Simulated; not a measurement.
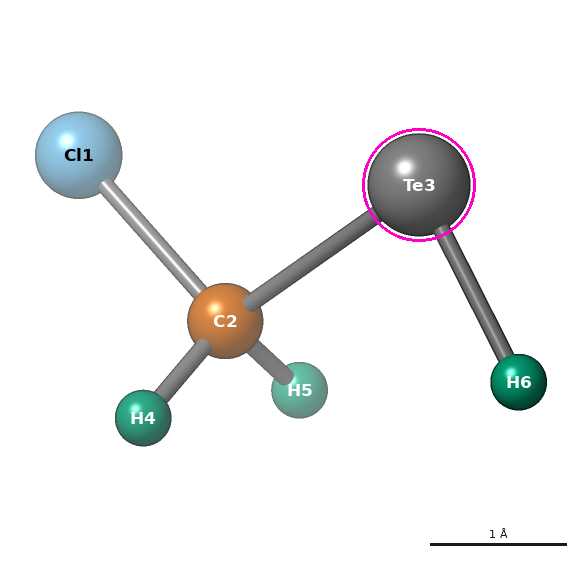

Orthographic view. Distant atoms are faded towards the background colour. Computed geometry: PBE-D4/def2-SVP optimisation. No frequency run is at hand to confirm it as a minimum.

> Name the neighbours of the circled atom.

The circled atom is Te3; it is bonded to C2, H6.

> Of C2 and Te3, which is nearer the viewer?

Te3; the bond to C2 points away from the viewer, so it looks shorter than its 2.20 Å.

> Which two atoms are farthest apart in space?

Cl1 and H6, 4.41 Å.

Timing: the run behind this (6 atoms in its input) needed 7 s of wall time on 2 threads of Arm Neoverse V1. The host was shared, and the program was a development build.
